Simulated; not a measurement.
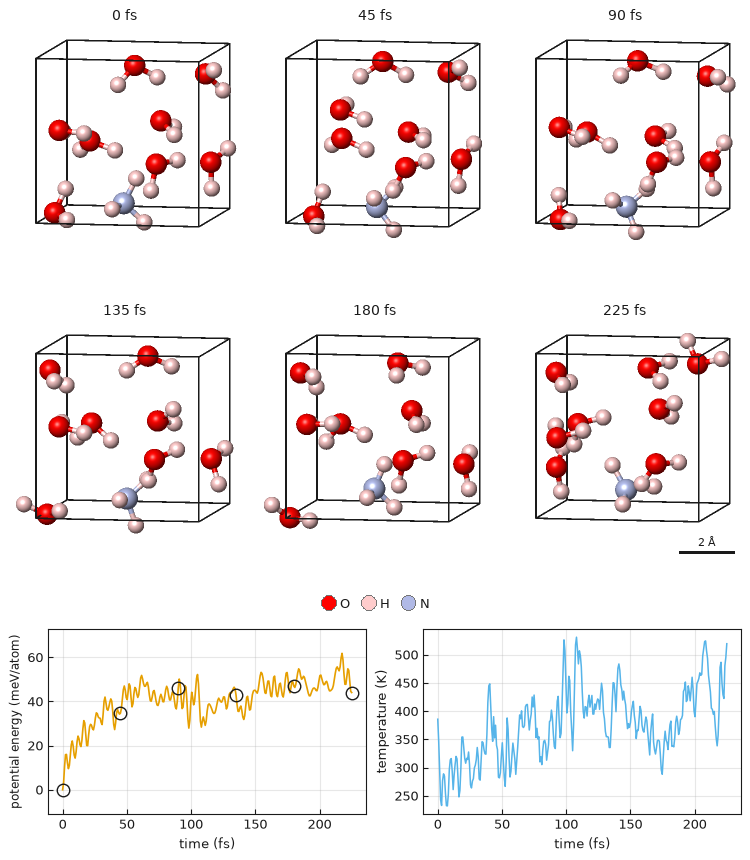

First-principles dynamics of a periodic cell with 8 H2O + 1 NH3 at 1.199 g/cm³, 225 fs long. Frames and the history of the run. The picture is a ball-and-stick view of the simulation cell, seen slightly off an axis. Atoms that leave the cell re-enter on the other side.

These are results of DFT PBE-D3(BJ), scalar-relativistic, plane waves, PAW, not measurements. Settings: plane-wave cutoff 420 eV; k-point mesh 1 × 1 × 1; Fermi-Dirac smearing 0.02 eV; Langevin thermostat (NVT); set temperature 400 K; time step 0.75 fs; friction 0.02 per fs.

Input
```yaml
crystal:
  lattice:
    - [6.065939, 0.0, 0.0]
    - [0.0, 6.065939, 0.0]
    - [0.0, 0.0, 6.065939]
  atoms:
    - { symbol: O, position: [0.06624787, 0.22972366, 0.03546379] }
    - { symbol: H, position: [0.16674346, 0.09722375, 0.00838611] }
    - { symbol: H, position: [0.12300182, 0.2850675, 0.17578836] }
    - { symbol: O, position: [0.92228012, 0.59758347, 0.8548604] }
    - { symbol: H, position: [1.01454269, 0.67443148, 0.74810037] }
    - { symbol: H, position: [0.99998377, 0.45595906, 0.89421163] }
    - { symbol: O, position: [0.52274703, 0.412488, 0.91820554] }
    - { symbol: H, position: [0.64794233, 0.48253342, 0.8417278] }
    - { symbol: H, position: [0.43454149, 0.3370099, 0.80676872] }
    - { symbol: O, position: [0.67068285, 0.33192649, 0.33196794] }
    - { symbol: H, position: [0.77769642, 0.45313723, 0.34460469] }
    - { symbol: H, position: [0.63975959, 0.32226919, 0.17160441] }
    - { symbol: O, position: [0.93082625, 0.7203782, 0.30548765] }
    - { symbol: H, position: [1.01250416, 0.84759647, 0.37746788] }
    - { symbol: H, position: [0.93363798, 0.7391038, 0.14422267] }
    - { symbol: O, position: [0.58402626, 0.93282712, 0.52563023] }
    - { symbol: H, position: [0.63707179, 1.07945836, 0.47407812] }
    - { symbol: H, position: [0.68614677, 0.82966609, 0.45394143] }
    - { symbol: O, position: [0.14022791, -0.01263199, 0.56338122] }
    - { symbol: H, position: [0.29908829, -0.04690699, 0.5522358] }
    - { symbol: H, position: [0.13521188, 0.14715141, 0.53876105] }
    - { symbol: O, position: [0.24576773, 0.4249385, 0.45371772] }
    - { symbol: H, position: [0.16332443, 0.54689443, 0.38511228] }
    - { symbol: H, position: [0.39904497, 0.42587126, 0.39891062] }
    - { symbol: "N", position: [0.36344721, 0.89471475, 0.02501415] }
    - { symbol: H, position: [0.43850713, 0.9049704, 0.17607012] }
    - { symbol: H, position: [0.3237246, 0.73186281, 0.00626209] }
    - { symbol: H, position: [0.48471528, 0.92107621, -0.09092118] }
basis:
  ecutwfc: 420.0
kpoints:
  mp_grid: { grid: [1, 1, 1] }
hamiltonian:
  xc: pbe
  dispersion: d3bj
scf:
  occupations: { method: fermi_dirac, width: 0.02 }
  lower_state_search: "off"
md:
  timestep: 0.75
  n_steps: 300
  ensemble: nvt_langevin
  temperature: 400.0
  initial_velocities: maxwell_boltzmann
  seed: 121814
  friction: 0.02
```

Command:
```bash
dft run input.yaml --threads 1 --pin off --max-ram 3072MiB --backend cpu --events-out ev --progress --plain --runs-dir out
```

What happens in this trajectory?

Answer. Root-mean-square distances from the starting positions over the second half, with the common drift of all atoms taken out: H 0.70 Å, O 0.45 Å, N 0.32 Å. The heavy atoms stay within a fraction of a molecule's size of their starting places; so short a run doesn't tell a liquid from a solid. Over the second half the temperature averages 402 K (spread ±48 K). The potential energy still changes at the end, so equilibrium isn't shown. The potential energy in the second half lies on average 45.4 meV per atom above the first frame.

Limits of the set-up: the periodic images lie only 6.1 Å apart, so the values are limited by the cell's size.

Cost: 5.9 min on 1 thread of Arm Neoverse V2 (shared host), peak memory 0.34 GiB.
